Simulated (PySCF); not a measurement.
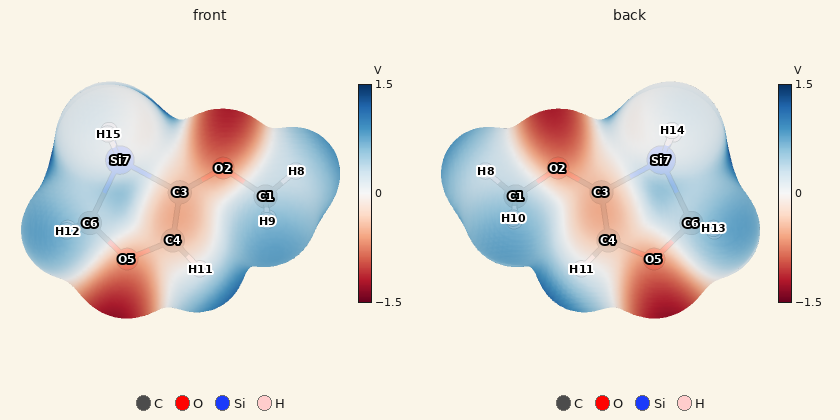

The picture shows: C₄H₈O₂Si (SMILES COC1=COC[SiH2]1). The molecular electrostatic potential painted on the density surface at 0.002 e/bohr³, seen from the front and from behind; red is negative and blue positive.

Geometry: GFN2-xTB.

Computed with PBE0/def2-SVPD, SCF density, gas phase (PySCF 2.14.0).

```yaml
atoms:
  - { symbol: C, position_ang: [-2.5471, 0.6867, 0.3006] }
  - { symbol: O, position_ang: [-1.3783, 0.3924, 1.0252] }
  - { symbol: C, position_ang: [-0.2349, 0.1862, 0.2981] }
  - { symbol: C, position_ang: [-0.0941, 0.2308, -1.0340] }
  - { symbol: O, position_ang: [1.1157, 0.0021, -1.6067] }
  - { symbol: C, position_ang: [2.1549, -0.2758, -0.6662] }
  - { symbol: Si, position_ang: [1.4092, -0.2133, 1.1051] }
  - { symbol: H, position_ang: [-3.3349, 0.8179, 1.0409] }
  - { symbol: H, position_ang: [-2.4335, 1.6080, -0.2811] }
  - { symbol: H, position_ang: [-2.8128, -0.1327, -0.3761] }
  - { symbol: H, position_ang: [-0.8502, 0.4358, -1.7760] }
  - { symbol: H, position_ang: [2.9420, 0.4638, -0.8318] }
  - { symbol: H, position_ang: [2.5700, -1.2521, -0.9278] }
  - { symbol: H, position_ang: [1.4904, -1.5059, 1.7887] }
  - { symbol: H, position_ang: [1.9991, 0.8518, 1.9192] }
```

Question: Which sites attract a positive test charge, and which a negative one?

Answer: A positive charge is drawn to the negative regions and a negative charge to the positive ones. The most negative region (about −1.3 V) lies over O5, the most positive (about +1.3 V) over Si7. O5 is a likely acceptor of a hydrogen bond.

Question: How polar is the molecule by this calculation?

Answer: Its dipole moment is 0.38 D.

Time and hardware: the TDDFT PBE0/def2-SVPD run behind this (15 atoms in its input) took 75 s (wall time) on one thread of Arm Neoverse N1, with a peak memory of 0.85 GiB. The host was shared with other jobs.
